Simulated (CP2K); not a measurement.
# Inner-shell spectrum of sulfur tetrafluoride, part 2 of 2

Aim: the absorption lines of gas-phase sulfur tetrafluoride (S L₂,₃ and F K edges), atom by atom, and how they depend on functional, basis and the core-level correction.

CP2K 2026.2; core excitations of sulfur tetrafluoride by linear-response TDDFT with core-valence separation.

So far. Step 2 (Geometry): The optimisation converged. Bond lengths (Å): F1–S2 1.692, S2–F3 1.692, S2–F4 1.579, S2–F5 1.579. Step 4 (GW2X correction, S L₂,₃ edge): The lowest line over the strength cut lies at 168.62 eV, against 165.83 eV (PBEh(45%), aug-cc-pVTZ).

### Step 5. F K edge, PBEh(45%), aug-cc-pVTZ

Level of this step: core excitations by linear-response TDDFT with core-valence separation, all-electron GAPW, PBEh(45%) (CP2K).

One atom of each bonding pattern is excited: F1 (bonded to S), counted 2 times and F4 (bonded to S), counted 2 times.

Input file run.inp:

```
&GLOBAL
  PROJECT mol
  RUN_TYPE ENERGY
  PRINT_LEVEL LOW
  PREFERRED_DIAG_LIBRARY SCALAPACK
&END GLOBAL
&FORCE_EVAL
  &DFT
    BASIS_SET_FILE_NAME EMSL_BASIS_SETS
    POTENTIAL_FILE_NAME POTENTIAL
    AUTO_BASIS RI_XAS MEDIUM
    CHARGE 0
    &MGRID
      CUTOFF 300
      REL_CUTOFF 50
      NGRIDS 5
    &END MGRID
    &QS
      METHOD GAPW
    &END QS
    &POISSON
      PERIODIC NONE
      PSOLVER WAVELET
    &END POISSON
    &SCF
      SCF_GUESS ATOMIC
      EPS_SCF 1.0E-07
      MAX_SCF 60
    &END SCF
    &XC
      &XC_FUNCTIONAL
        &HYB_GGA_XC_PBEH
          _BETA 0.45
        &END HYB_GGA_XC_PBEH
      &END XC_FUNCTIONAL
      &HF
        FRACTION 0.45
        &MEMORY
          MAX_MEMORY 3000
        &END MEMORY
      &END HF
    &END XC
    &XAS_TDP
      &DONOR_STATES
        DEFINE_EXCITED BY_INDEX
        ATOM_LIST 1 4
        STATE_TYPES 1s 1s
        N_SEARCH 9
        LOCALIZE
      &END DONOR_STATES
      TAMM_DANCOFF T
      N_EXCITED 30
      GRID F 150 200
      &KERNEL
        RI_REGION 3
        &XC_FUNCTIONAL
          &HYB_GGA_XC_PBEH
            _BETA 0.45
          &END HYB_GGA_XC_PBEH
        &END XC_FUNCTIONAL
        &EXACT_EXCHANGE
          FRACTION 0.45
        &END EXACT_EXCHANGE
      &END KERNEL
    &END XAS_TDP
    &LOCALIZE
    &END LOCALIZE
  &END DFT
  &SUBSYS
    &CELL
      ABC 12 12 12
      PERIODIC NONE
    &END CELL
    &TOPOLOGY
      &CENTER_COORDINATES
      &END CENTER_COORDINATES
    &END TOPOLOGY
    &COORD
      F    -0.369523   -0.000906    1.690590
      S    -0.440119    0.000010   -0.000087
      F    -0.369455    0.001179   -1.690718
      F     0.589733    1.197546    0.000428
      F     0.589364   -1.197829   -0.000212
    &END COORD
    &KIND F
      BASIS_SET aug-cc-pVTZ
      POTENTIAL ALL
    &END KIND
    &KIND S
      BASIS_SET aug-cc-pVTZ
      POTENTIAL ALL
    &END KIND
  &END SUBSYS
&END FORCE_EVAL
```

Command:

```bash
$ OMP_NUM_THREADS=2 cp2k.psmp -i run.inp -o run.out
```

Numbers of over 12 decimals in the logs are rounded to 6 here.

The program printed:

```text
 [... SCF ...]
 Total energy:                                              -797.188109
 [...]
  # Start of calculations for donor state of type 1s for atom   1 of kind F
    The following localized MO(s) have been associated with the donor state(s)
    based on the overlap with the components of a minimal STO basis:
                                             Spin   MO index     overlap(sum)
                                                1          5          0.99951
[...]
Mulliken population analysis retricted to the associated MO(s) yields:
                                                  Spin  MO index     charge
                                                     1         3      1.000
    Calculations done:
    First singlet XAS excitation energy (eV):                680.836489
  !===========================================================================!
  !     End of TDDFPT driven X-rays absorption spectroscopy calculations      !
  !===========================================================================!
 ENERGY| Total FORCE_EVAL ( QS ) energy [hartree]           -797.188109
```

It took 93 s on 2 threads of Arm Neoverse V1, shared host; peak memory 3.1 GiB.

234 basis functions. The leading line of an atom is its first one with 35 % of the strongest within 2.5 eV of its lowest line over the strength cut. The first lines with a strength over 0.0015, states within 0.01 eV together:

| atom | energy (eV) | states | strength, one atom |
| --- | --- | --- | --- |
| F1 (bonded to S), 2 alike | 680.27 | 1 | 0.0071 |
|  | 681.10 | 1 | 0.0333 |
|  | 683.43 | 1 | 0.0063 |
|  | 684.32 | 1 | 0.0031 |
|  | 687.43 | 2 | 0.0111 |
|  | 687.57 | 1 | 0.0017 |
|  | 689.64 | 2 | 0.0087 |
| F4 (bonded to S), 2 alike | 680.84 | 1 | 0.0351 |
|  | 683.64 | 1 | 0.0155 |
|  | 686.16 | 1 | 0.0060 |
|  | 686.51 | 1 | 0.0023 |
|  | 689.23 | 1 | 0.0017 |
|  | 689.41 | 1 | 0.0070 |
|  | 689.77 | 1 | 0.0050 |

On this uncorrected scale the thresholds (GW2X ionisation energy less its shift, from the run below) lie at F1 685.8 and F4 688.0 eV; lines above them are discretised continuum.

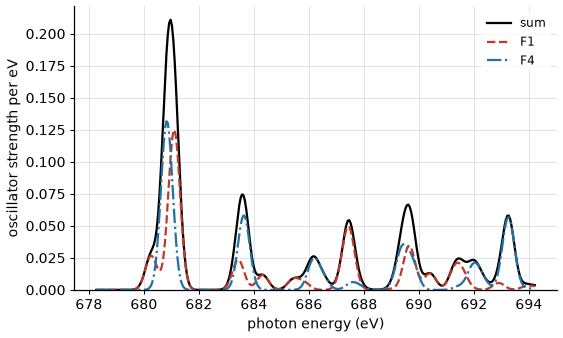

The F K spectrum of all atoms, Gaussian full width 0.5 eV.

### Step 6. GW2X correction, F K edge

Changed: GW2X switched on. The orbitals of the earlier run with this functional and basis are copied in, so most of the SCF is skipped.

Changes to run.inp since step 5:

```diff
@@ -25,3 +25,3 @@
     &SCF
-      SCF_GUESS ATOMIC
+      SCF_GUESS RESTART
       EPS_SCF 1.0E-07
@@ -64,2 +64,4 @@
       &END KERNEL
+      &GW2X
+      &END GW2X
     &END XAS_TDP
```

The program printed:

```text
 [... SCF ...]
 Total energy:                                              -797.188109
 [...]
  # Start of calculations for donor state of type 1s for atom   1 of kind F
    The following localized MO(s) have been associated with the donor state(s)
    based on the overlap with the components of a minimal STO basis:
                                             Spin   MO index     overlap(sum)
                                                1          5          0.99951
[...]
4                        0.000060
      Final GW2X shift for this donor MO (eV):   3.928494
    Calculations done:
    First singlet XAS excitation energy (eV):                684.764984
    Ionization potentials for XPS (GW2X):                    691.955673
  !===========================================================================!
  !     End of TDDFPT driven X-rays absorption spectroscopy calculations      !
  !===========================================================================!
 ENERGY| Total FORCE_EVAL ( QS ) energy [hartree]           -795.338757
```

Wall time 47 s (2 threads); peak memory 3.4 GiB; 84 s of CPU time.

The closing ENERGY line (-795.339 Ha) differs from the SCF total energy (-797.188 Ha); it is printed after the GW2X step and isn't used here.

Against PBEh(45%) in aug-cc-pVTZ, the leading lines move by +3.29 eV (F1, to 684.39) and +3.92 eV (F4, to 684.76).

| atom | GW2X shift (eV) | core ionisation energy (eV) | leading line (eV) | term value (eV) |
| --- | --- | --- | --- | --- |
| F1 | 3.29 | 689.05 | 684.39 | 4.66 |
| F4 | 3.93 | 691.96 | 684.76 | 7.20 |

### Step 7. Another functional, S L₂,₃ edge

Changed: functional from PBEh(45%) to PBEh(60%).

Input file run.inp:

```
&GLOBAL
  PROJECT mol
  RUN_TYPE ENERGY
  PRINT_LEVEL LOW
  PREFERRED_DIAG_LIBRARY SCALAPACK
&END GLOBAL
&FORCE_EVAL
  &DFT
    BASIS_SET_FILE_NAME EMSL_BASIS_SETS
    POTENTIAL_FILE_NAME POTENTIAL
    AUTO_BASIS RI_XAS MEDIUM
    CHARGE 0
    &MGRID
      CUTOFF 300
      REL_CUTOFF 50
      NGRIDS 5
    &END MGRID
    &QS
      METHOD GAPW
    &END QS
    &POISSON
      PERIODIC NONE
      PSOLVER WAVELET
    &END POISSON
    &SCF
      SCF_GUESS ATOMIC
      EPS_SCF 1.0E-07
      MAX_SCF 60
    &END SCF
    &RELATIVISTIC
      METHOD ZORA
      ZORA_TYPE MP
      TRANSFORMATION ATOM
    &END RELATIVISTIC
    &XC
      &XC_FUNCTIONAL
        &HYB_GGA_XC_PBEH
          _BETA 0.60
        &END HYB_GGA_XC_PBEH
      &END XC_FUNCTIONAL
      &HF
        FRACTION 0.6
        &MEMORY
          MAX_MEMORY 3000
        &END MEMORY
      &END HF
    &END XC
    &XAS_TDP
      &DONOR_STATES
        DEFINE_EXCITED BY_INDEX
        ATOM_LIST 2
        STATE_TYPES 2p
        N_SEARCH 9
        LOCALIZE
      &END DONOR_STATES
      TAMM_DANCOFF T
      N_EXCITED 16
      EXCITATIONS RCS_SINGLET
      EXCITATIONS RCS_TRIPLET
      SOC
      GRID S 150 200
      &KERNEL
        RI_REGION 3
        &XC_FUNCTIONAL
          &HYB_GGA_XC_PBEH
            _BETA 0.60
          &END HYB_GGA_XC_PBEH
        &END XC_FUNCTIONAL
        &EXACT_EXCHANGE
          FRACTION 0.6
        &END EXACT_EXCHANGE
      &END KERNEL
    &END XAS_TDP
    &LOCALIZE
    &END LOCALIZE
  &END DFT
  &SUBSYS
    &CELL
      ABC 12 12 12
      PERIODIC NONE
    &END CELL
    &TOPOLOGY
      &CENTER_COORDINATES
      &END CENTER_COORDINATES
    &END TOPOLOGY
    &COORD
      F    -0.369523   -0.000906    1.690590
      S    -0.440119    0.000010   -0.000087
      F    -0.369455    0.001179   -1.690718
      F     0.589733    1.197546    0.000428
      F     0.589364   -1.197829   -0.000212
    &END COORD
    &KIND F
      BASIS_SET aug-cc-pVTZ
      POTENTIAL ALL
    &END KIND
    &KIND S
      BASIS_SET aug-cc-pVTZ
      POTENTIAL ALL
    &END KIND
  &END SUBSYS
&END FORCE_EVAL
```

The program printed:

```text
 [... SCF ...]
 Total energy:                                              -799.156943
 [...]
  # Start of calculations for donor state of type 2p for atom   2 of kind S
    The following localized MO(s) have been associated with the donor state(s)
    based on the overlap with the components of a minimal STO basis:
                                             Spin   MO index     overlap(sum)
                                                1          7          1.00471
[...]
1         9      1.006
    Calculations done:
    First singlet XAS excitation energy (eV):                168.771710
    First triplet XAS excitation energy (eV):                167.953074
    First SOC XAS excitation energy (eV):                    167.704328
  !===========================================================================!
  !     End of TDDFPT driven X-rays absorption spectroscopy calculations      !
  !===========================================================================!
 ENERGY| Total FORCE_EVAL ( QS ) energy [hartree]           -799.156943
```

Elapsed: 88 s, on 2 threads; peak memory 3 GiB.

The lowest line over the strength cut lies at 168.26 eV, against 165.83 eV (PBEh(45%), aug-cc-pVTZ).

### Step 8. Another basis, S L₂,₃ edge

Changed: basis from aug-cc-pVTZ to 6-311G**.

Input file run.inp:

```
&GLOBAL
  PROJECT mol
  RUN_TYPE ENERGY
  PRINT_LEVEL LOW
  PREFERRED_DIAG_LIBRARY SCALAPACK
&END GLOBAL
&FORCE_EVAL
  &DFT
    BASIS_SET_FILE_NAME EMSL_BASIS_SETS
    POTENTIAL_FILE_NAME POTENTIAL
    AUTO_BASIS RI_XAS MEDIUM
    CHARGE 0
    &MGRID
      CUTOFF 300
      REL_CUTOFF 50
      NGRIDS 5
    &END MGRID
    &QS
      METHOD GAPW
    &END QS
    &POISSON
      PERIODIC NONE
      PSOLVER WAVELET
    &END POISSON
    &SCF
      SCF_GUESS ATOMIC
      EPS_SCF 1.0E-07
      MAX_SCF 60
    &END SCF
    &RELATIVISTIC
      METHOD ZORA
      ZORA_TYPE MP
      TRANSFORMATION ATOM
    &END RELATIVISTIC
    &XC
      &XC_FUNCTIONAL
        &HYB_GGA_XC_PBEH
          _BETA 0.45
        &END HYB_GGA_XC_PBEH
      &END XC_FUNCTIONAL
      &HF
        FRACTION 0.45
        &MEMORY
          MAX_MEMORY 3000
        &END MEMORY
      &END HF
    &END XC
    &XAS_TDP
      &DONOR_STATES
        DEFINE_EXCITED BY_INDEX
        ATOM_LIST 2
        STATE_TYPES 2p
        N_SEARCH 9
        LOCALIZE
      &END DONOR_STATES
      TAMM_DANCOFF T
      N_EXCITED 16
      EXCITATIONS RCS_SINGLET
      EXCITATIONS RCS_TRIPLET
      SOC
      GRID S 150 200
      &KERNEL
        RI_REGION 3
        &XC_FUNCTIONAL
          &HYB_GGA_XC_PBEH
            _BETA 0.45
          &END HYB_GGA_XC_PBEH
        &END XC_FUNCTIONAL
        &EXACT_EXCHANGE
          FRACTION 0.45
        &END EXACT_EXCHANGE
      &END KERNEL
    &END XAS_TDP
    &LOCALIZE
    &END LOCALIZE
  &END DFT
  &SUBSYS
    &CELL
      ABC 12 12 12
      PERIODIC NONE
    &END CELL
    &TOPOLOGY
      &CENTER_COORDINATES
      &END CENTER_COORDINATES
    &END TOPOLOGY
    &COORD
      F    -0.369523   -0.000906    1.690590
      S    -0.440119    0.000010   -0.000087
      F    -0.369455    0.001179   -1.690718
      F     0.589733    1.197546    0.000428
      F     0.589364   -1.197829   -0.000212
    &END COORD
    &KIND F
      BASIS_SET 6-311G**
      POTENTIAL ALL
    &END KIND
    &KIND S
      BASIS_SET 6-311G**
      POTENTIAL ALL
    &END KIND
  &END SUBSYS
&END FORCE_EVAL
```

The program printed:

```text
 [... SCF ...]
 Total energy:                                              -799.136972
 [...]
  # Start of calculations for donor state of type 2p for atom   2 of kind S
    The following localized MO(s) have been associated with the donor state(s)
    based on the overlap with the components of a minimal STO basis:
                                             Spin   MO index     overlap(sum)
                                                1          7          0.99644
[...]
1         9      1.000
    Calculations done:
    First singlet XAS excitation energy (eV):                166.242447
    First triplet XAS excitation energy (eV):                165.638510
    First SOC XAS excitation energy (eV):                    165.350780
  !===========================================================================!
  !     End of TDDFPT driven X-rays absorption spectroscopy calculations      !
  !===========================================================================!
 ENERGY| Total FORCE_EVAL ( QS ) energy [hartree]           -799.136972
```

Wall time 33 s (2 threads); peak memory 1.1 GiB.

The lowest line over the strength cut lies at 165.78 eV, against 165.83 eV (PBEh(45%), aug-cc-pVTZ).

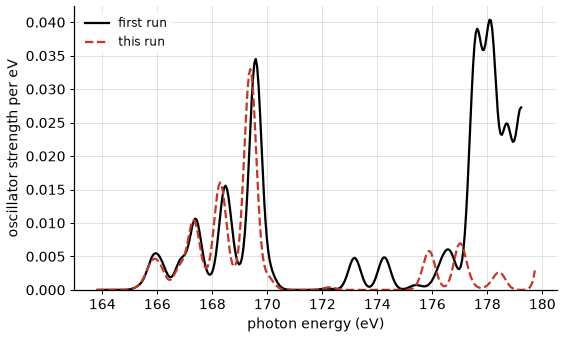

This run beside the first.

### Step 9. Another basis, F K edge

Changed: basis from aug-cc-pVTZ to 6-311G**.

Changes to run.inp since step 5:

```diff
@@ -85,3 +85,3 @@
     &KIND F
-      BASIS_SET aug-cc-pVTZ
+      BASIS_SET 6-311G**
       POTENTIAL ALL
@@ -89,3 +89,3 @@
     &KIND S
-      BASIS_SET aug-cc-pVTZ
+      BASIS_SET 6-311G**
       POTENTIAL ALL
```

The program printed:

```text
 [... SCF ...]
 Total energy:                                              -797.079679
 [...]
  # Start of calculations for donor state of type 1s for atom   1 of kind F
    The following localized MO(s) have been associated with the donor state(s)
    based on the overlap with the components of a minimal STO basis:
                                             Spin   MO index     overlap(sum)
                                                1          5          0.99945
[...]
Mulliken population analysis retricted to the associated MO(s) yields:
                                                  Spin  MO index     charge
                                                     1         3      1.000
    Calculations done:
    First singlet XAS excitation energy (eV):                680.338096
  !===========================================================================!
  !     End of TDDFPT driven X-rays absorption spectroscopy calculations      !
  !===========================================================================!
 ENERGY| Total FORCE_EVAL ( QS ) energy [hartree]           -797.079679
```

Run time: 32 s. Hardware: 2 threads; peak memory 1.2 GiB.

Against PBEh(45%) in aug-cc-pVTZ, the leading lines move by -0.69 eV (F1, to 680.41) and -0.50 eV (F4, to 680.34); the strength of F1's goes from 0.0333 to 0.0350. The next line of F1 over the strength cut lies 2.72 eV higher, against 2.33.

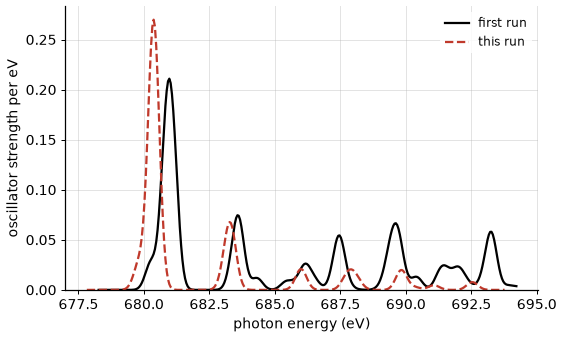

This run beside the first.

### Step 10. A changed run, S L₂,₃ edge

In this try the input is made faulty on purpose, to show what that does.

Input file run.inp:

```
&GLOBAL
  PROJECT mol
  RUN_TYPE ENERGY
  PRINT_LEVEL LOW
  PREFERRED_DIAG_LIBRARY SCALAPACK
&END GLOBAL
&FORCE_EVAL
  &DFT
    BASIS_SET_FILE_NAME EMSL_BASIS_SETS
    POTENTIAL_FILE_NAME POTENTIAL
    AUTO_BASIS RI_XAS MEDIUM
    CHARGE 0
    &MGRID
      CUTOFF 300
      REL_CUTOFF 50
      NGRIDS 5
    &END MGRID
    &QS
      METHOD GAPW
    &END QS
    &POISSON
      PERIODIC NONE
      PSOLVER WAVELET
    &END POISSON
    &SCF
      SCF_GUESS RESTART
      EPS_SCF 1.0E-07
      MAX_SCF 60
    &END SCF
    &RELATIVISTIC
      METHOD ZORA
      ZORA_TYPE MP
      TRANSFORMATION ATOM
    &END RELATIVISTIC
    &XC
      &XC_FUNCTIONAL
        &HYB_GGA_XC_PBEH
          _BETA 0.45
        &END HYB_GGA_XC_PBEH
      &END XC_FUNCTIONAL
      &HF
        FRACTION 0.45
        &MEMORY
          MAX_MEMORY 3000
        &END MEMORY
      &END HF
    &END XC
    &XAS_TDP
      &DONOR_STATES
        DEFINE_EXCITED BY_INDEX
        ATOM_LIST 2
        STATE_TYPES 2p
        N_SEARCH 9
        LOCALIZE
      &END DONOR_STATES
      TAMM_DANCOFF T
      N_EXCITED 2
      EXCITATIONS RCS_SINGLET
      EXCITATIONS RCS_TRIPLET
      SOC
      GRID S 150 200
      &KERNEL
        RI_REGION 3
        &XC_FUNCTIONAL
          &HYB_GGA_XC_PBEH
            _BETA 0.45
          &END HYB_GGA_XC_PBEH
        &END XC_FUNCTIONAL
        &EXACT_EXCHANGE
          FRACTION 0.45
        &END EXACT_EXCHANGE
      &END KERNEL
    &END XAS_TDP
    &LOCALIZE
    &END LOCALIZE
  &END DFT
  &SUBSYS
    &CELL
      ABC 12 12 12
      PERIODIC NONE
    &END CELL
    &TOPOLOGY
      &CENTER_COORDINATES
      &END CENTER_COORDINATES
    &END TOPOLOGY
    &COORD
      F    -0.369523   -0.000906    1.690590
      S    -0.440119    0.000010   -0.000087
      F    -0.369455    0.001179   -1.690718
      F     0.589733    1.197546    0.000428
      F     0.589364   -1.197829   -0.000212
    &END COORD
    &KIND F
      BASIS_SET aug-cc-pVTZ
      POTENTIAL ALL
    &END KIND
    &KIND S
      BASIS_SET aug-cc-pVTZ
      POTENTIAL ALL
    &END KIND
  &END SUBSYS
&END FORCE_EVAL
```

The program printed:

```text
 [... SCF ...]
 Total energy:                                              -799.141502
 [...]
  # Start of calculations for donor state of type 2p for atom   2 of kind S
    The following localized MO(s) have been associated with the donor state(s)
    based on the overlap with the components of a minimal STO basis:
                                             Spin   MO index     overlap(sum)
                                                1          7          1.00510
[...]
1         9      1.007
    Calculations done:
    First singlet XAS excitation energy (eV):                166.309744
    First triplet XAS excitation energy (eV):                165.646982
    First SOC XAS excitation energy (eV):                    165.375232
  !===========================================================================!
  !     End of TDDFPT driven X-rays absorption spectroscopy calculations      !
  !===========================================================================!
 ENERGY| Total FORCE_EVAL ( QS ) energy [hartree]           -799.141502
```

The job ended after 42 s (2 threads; peak memory 3 GiB).

The input has a fault: far too few excited states. The lowest line over the strength cut lies at 165.83 eV, against 165.83 eV (PBEh(45%), aug-cc-pVTZ).

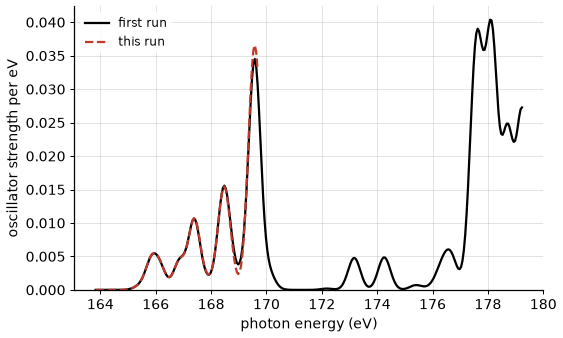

This run beside the first.

### Step 11. The S L₂,₃ edge level by level

| level | exact exchange (%) | S2 (eV) |
| --- | --- | --- |
| PBEh(45%) | 45 | 165.9 |
| PBEh(60%) | 60 | 168.4 |
| PBEh(45%) + GW2X | 45 | 168.8 |

First maxima of the broadened partial spectra.

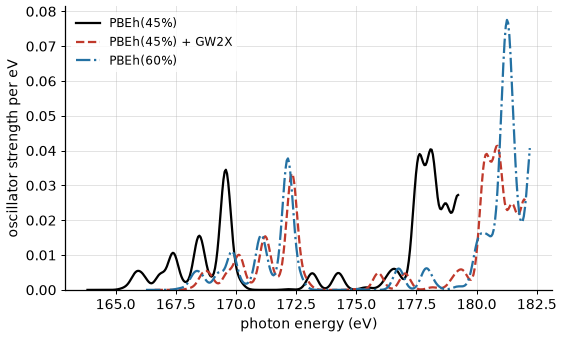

The spectrum at each level.

### Step 12. The F K edge level by level

| level | exact exchange (%) | F1 (eV) | F4 (eV) |
| --- | --- | --- | --- |
| PBEh(45%) | 45 | 681.10* | 680.84 |
| PBEh(45%) + GW2X | 45 | 684.39* | 684.76 |

Leading lines; a star marks one with a weaker line over the strength cut below it.

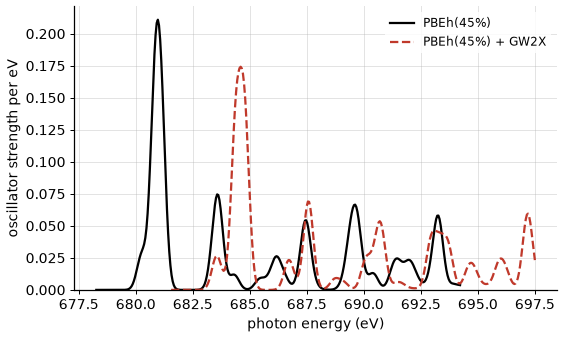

The spectrum at each level.

### Step 13. Results

- F 1s ionisation energy, PBEh(45%) + GW2X: F1 689.05 and F4 691.96 eV
- S L₂,₃ edge, leading lines, PBEh(45%) + GW2X: S2 168.62 eV
- F K edge, leading lines, PBEh(45%) + GW2X: F1 684.39 eV and F4 684.76 eV

At PBEh(45%) + GW2X the leading lines run from F1 (bonded to S) to F4 (bonded to S) over 0.37 eV. Lines are vertical, at one geometry, with no vibrational structure. GW2X ionisation energies and lines can be off by 1 to 2 eV either way, and a good line position may hide errors that cancel. Rydberg lines, and the discretised continuum above threshold, depend on the basis and the box.

[Banner, clock and machine lines of the logs are left out without a mark of their own.]

[Logs are printed without paths, hosts, clocks, repeated set-up lines and the standing remarks that a program may print on its own settings, such as how far it seeks lower states.]

[Hosts, paths, dates, database ids (printed as entryN), source tags and the programs' standing remarks are cut or masked in the printed files.]
